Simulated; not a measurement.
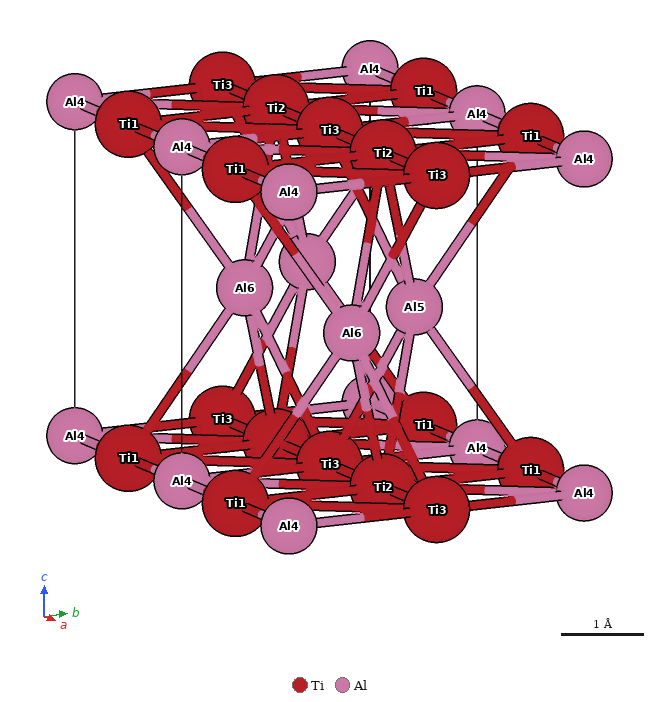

Figure 1. The input geometry (ball-and-stick view of the cell of the calculation, repeated 2 × 1 × 1, seen slightly off an axis; atoms are numbered from 1 in the order of the input). Near neighbours in the crystal (not all of them lie inside the picture): Ti has 6 Al at 2.54 to 2.56 Å and 4 Ti at 2.56 Å; Al has 6 Ti at 2.54 to 2.56 Å.

# Run report: TiAl, single-point calculation

- system: TiAl (6 atoms in the cell)
- method: DFT PBE, scalar-relativistic, plane waves, PAW, no spin polarisation

The structure was built on a prototype by a generator; it need not be a known phase. It belongs to a series of runs on one base structure; here: CoSn type (P6/mmm, No. 191). Figures and captions count atoms from 1; the log counts them from 0 in places.

**Log**
```
Engine: dft, x86_64-unknown-linux-gnu
Pseudopotentials: kind: paw
Pseudopotential: Ti, paw, valence charge 12, recommended cutoff 420 eV (normal), Ti.paw
Pseudopotential: Al, paw, valence charge 3, recommended cutoff 420 eV (normal), Al.paw
Functional definition: PBE
  parameter kappa = 0.804
  parameter beta = 0.06672455060314922
  exchange = pbe_x(kappa = kappa, mu = beta*pi^2/3)
  correlation = pbe_c(beta = beta)
Crystal: 6 atoms, lattice volume = 94.248 Å³
Basis set: ecut = 420 eV, 1843 PW (Γ), exchange–correlation on 72×72×60 points (8 copies of the dense FFT grid, shifted against one another)
Bands: 29, of which v1, the nominal top of the filled ones, is band 23 counted from 1 (22 counted from 0)
Symmetry: 24 space group operations
Space group: P6/mmm (ITA 191), of the structure as read, at distance tolerance 4.6e-5 Å
k-points: 21 of 144
Non-local potential: Ti, projectors of the file, l = 0: 3, l = 1: 2, l = 2: 3, l = 3: 1
Non-local potential: Al, projectors of the file, l = 0: 2, l = 1: 2, l = 2: 1
PAW form: soft (Blöchl's): semilocal exchange-correlation on the pseudo side does not see the compensation charge
PAW one-centre angular grid: Ti, 590 points (default); XC on 64 Gauss nodes
PAW one-centre angular grid: Al, 110 points (default); XC on 64 Gauss nodes
Initial density: superposition of atomic densities (neutral atoms: chi_scale 0, normalization atom), corrected by the library's trained network
Initial wavefunctions: pseudopotential atomic-orbital guess
Functional: x = pbe(κ = 0.804, μ = 0.2195149727645171), c = pbe(β = 0.06672455060314922)
SCF iter   1: F=—  HF=-9107.907506 eV  |F-HF|=—  |Δ(HF+E_count)|=         —  Δρ=5.27e-3  dr2=3.41e-2  ethr=1.77e-3  ⟨swp⟩=6.2  Hψ=2687  notcnv=0
preconditioner: auto → Kerker (q_TF=auto, 2.412 Å⁻¹)  [metal: Δε(μ)=0.032 eV  Ē_g=3.907 eV  σ=0.100 eV  W_gap=0.18  n_scr=20 (ndim 8)  ℏωp=17.5 eV  f_vac=0.000  D(μ)=6.89/eV (n_scr^D=70)]
SCF iter   2: F=—  HF=-9107.902730 eV  |F-HF|=—  |Δ(HF+E_count)|=   4.78e-3  Δρ=3.18e-3  dr2=1.26e-2  ethr=7.57e-5  ⟨swp⟩=1.0  Hψ=777  notcnv=0
SCF iter   3: F=—  HF=-9107.900486 eV  |F-HF|=—  |Δ(HF+E_count)|=   2.24e-3  Δρ=5.29e-4  dr2=6.20e-4  ethr=2.81e-5  ⟨swp⟩=2.0  Hψ=770  notcnv=0
SCF iter   4: F=—  HF=-9107.900472 eV  |F-HF|=—  |Δ(HF+E_count)|=   1.41e-5  Δρ=2.27e-4  dr2=1.19e-4  ethr=1.38e-6  ⟨swp⟩=2.0  Hψ=774  notcnv=0
SCF iter   5: F=—  HF=-9107.900478 eV  |F-HF|=—  |Δ(HF+E_count)|=   5.75e-6  Δρ=8.08e-5  dr2=9.36e-6  ethr=2.64e-7  ⟨swp⟩=2.0  Hψ=790  notcnv=0
SCF iter   6: F=—  HF=-9107.900351 eV  |F-HF|=—  |Δ(HF+E_count)|=   1.27e-4  Δρ=2.80e-5  dr2=1.15e-6  ethr=2.08e-8  ⟨swp⟩=2.0  Hψ=789  notcnv=0
SCF iter   7: F=-9107.900351 eV  HF=-9107.900351 eV  |F-HF|=1.83e-9  |Δ(HF+E_count)|=   6.55e-7  Δρ=8.56e-6  dr2=9.06e-8  ethr=2.22e-10  ⟨swp⟩=6.7  Hψ=2518  notcnv=0
SCF 1 converged in 7 iterations: F = -9107.900351 eV  dr2 = 9.06e-8
  greatest PAW one-centre occupation: 0.999 electrons in one spin orbital (limit 2), on the Ti atom at site 2 (counted from 0), in its partial waves of l = 0
```

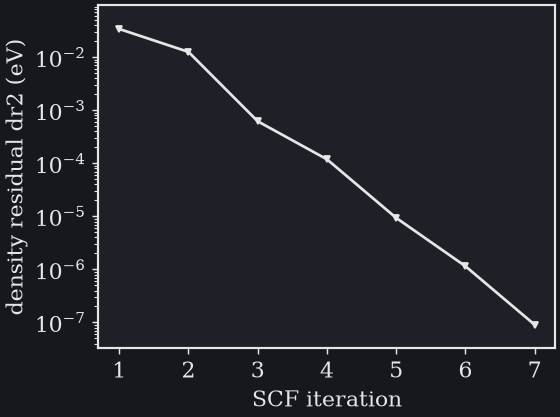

Figure 2. Convergence of the self-consistent field: density residual dr2 against the SCF iteration. The residual falls at every step.

```
SCF converged after 7 iterations
Free energy (F): -9107.900351 eV
Harris-Foulkes:  -9107.900351 eV  (|F-HF|=1.83e-9)
Internal energy: -9107.865747 eV  (E = F + TS)
E sigma→0 (E₀):  -9107.883049 eV
Entropy (-TS):   -0.034604 eV (-5.767 meV/atom)
Fermi energy:    11.018535 eV
--- Per-component energies (eV) ---
  E_band       = -473.650903
  E_kinetic    = 916.337498
  E_local      = -3717.019804  (includes V_loc(G=0)·N_el)
  E_nonlocal   = 65.168684
  E_hartree    = 1629.970603
  E_xc         = -419.804991
  E_vxc        = -463.535868  (∫ρ·V_xc dr)
  E_paw        = -4552.468900  (= ΣΔE_a)
  E_vpaw       = -534.548753  (= ΣTr[D̂ρ^β])
  E_aug_tail   = 0.000365  (compensation charges beyond the density's cutoff)
  E_ewald      = -3030.049203
  E_smearing   = -0.034604  (= −TS)
  E_closure    = -0.000000  (closes the sum)
  Σ components = -9107.900351   (vs F -9107.900351, Δ=0.00e0)
--- Forces (eV/Å), atoms counted from 1 ---
  atom   1  Ti     0.00000000    -0.00000000     0.00000000
  atom   2  Ti    -0.00000000    -0.00000000     0.00000000
  atom   3  Ti    -0.00000000     0.00000000     0.00000000
  atom   4  Al     0.00000000     0.00000000     0.00000000
  atom   5  Al     0.00000000    -0.00000000     0.00000000
  atom   6  Al    -0.00000000     0.00000000     0.00000000
  max |Σ_I F_I| component: 4.63e-18 eV/Å
--- Stress (GPa, compression-positive) ---
       28.739703       0.000000       0.000000
        0.000000      28.739703       0.000000
        0.000000       0.000000      42.209865
  P = ⅓ Tr σ = 33.2298 GPa (332.298 kbar)
--- Band table (eV; the first three rows and the last of 21) ---
  k-point 0: bands = ["-44.9645", "-44.7056", "-44.7056", "-22.0695", "-21.5371", "-21.5371", "-21.3335", "-21.1093", "-21.1093", "-20.7915", "-20.5997", "-20.5997", "2.5070", "6.3217", "8.3186", "8.5350", "8.5350", "8.6490", "9.4910", "10.3411", "10.3411", "10.4065", "10.4065", "10.8177", "10.8484", "10.8484", "13.8956", "13.8956", "14.3081"]
  k-point 1: bands = ["-44.9640", "-44.7055", "-44.7055", "-22.0671", "-21.5366", "-21.5366", "-21.3441", "-21.1141", "-21.1141", "-20.7913", "-20.5997", "-20.5997", "3.1090", "6.1822", "7.3066", "7.8116", "9.0970", "9.0970", "9.7490", "9.7490", "10.4597", "10.4597", "10.8200", "11.0536", "11.5747", "11.5747", "13.8678", "13.8678", "14.0821"]
  k-point 2: bands = ["-44.9636", "-44.7053", "-44.7053", "-22.0647", "-21.5361", "-21.5361", "-21.3547", "-21.1188", "-21.1188", "-20.7911", "-20.5996", "-20.5996", "4.6007", "4.7999", "6.7961", "7.4261", "9.4191", "9.4191", "9.7804", "9.7804", "10.9644", "10.9789", "10.9789", "11.9853", "11.9853", "12.3285", "12.8064", "12.8064", "13.0875"]
  k-point 20: bands = ["-44.8360", "-44.8360", "-44.7058", "-21.5133", "-21.5133", "-21.3768", "-21.2378", "-21.2378", "-21.1195", "-21.0092", "-21.0092", "-20.7808", "5.8727", "5.8727", "6.6978", "7.3479", "8.0817", "8.0817", "9.9173", "9.9173", "10.3545", "10.3545", "10.9217", "11.9528", "11.9528", "12.7351", "12.9512", "12.9512", "12.9906"]
```

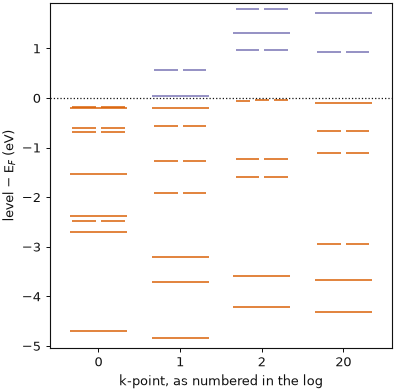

Figure 3. Kohn–Sham levels near the Fermi level (dotted) at the few k-points that the log prints; levels within 0.02 eV of each other stand side by side. The system is metallic on the full mesh.

The run was set up as follows.

**Input**
```yaml
crystal:
  lattice:
    - [5.1284728789, 0.0, 0.0]
    - [-2.5642364394, 4.4413877957, 0.0]
    - [0.0, 0.0, 4.1377451636]
  atoms:
    - { symbol: Ti, position: [0.5, 0.0, 0.0] }
    - { symbol: Ti, position: [0.5, 0.5, 0.0] }
    - { symbol: Ti, position: [0.0, 0.5, 0.0] }
    - { symbol: Al, position: [0.0, 0.0, 0.0] }
    - { symbol: Al, position: [0.3333333333, 0.6666666667, 0.5] }
    - { symbol: Al, position: [0.6666666667, 0.3333333333, 0.5] }
basis:
  ecutwfc: 420
kpoints:
  mp_grid: { grid: [6, 6, 4] }
hamiltonian:
  xc: pbe
scf:
  occupations: { method: gaussian, width: 0.1 }
  lower_state_search: "off"
output:
  forces: true
  stress: true
  eigenvalues: true
```

Launched with:
```bash
dft run input.yaml --threads 1 --pin off --max-ram 2560MiB --backend cpu --events-out ev --progress --plain --runs-dir out
```

**Results in brief**

```csv
quantity,value
outcome,converged
space group (tolerance 0.01 Å),P6/mmm (191)
electrons treated,45
free energy,−9107.9004 eV
Fermi energy,11.019 eV
gap on the k-point mesh,none (metallic)
pressure,33.23 GPa
largest force (length of the vector),under 0.001 eV/Å
hardware,"1 thread of Intel Xeon (Granite Rapids), 192 GiB of memory available, shared host"
wall time,1.8 s
peak memory,0.41 GiB
```

**Remarks**

The cell is under a pressure of 33 GPa at this level, so it is not at its equilibrium volume.
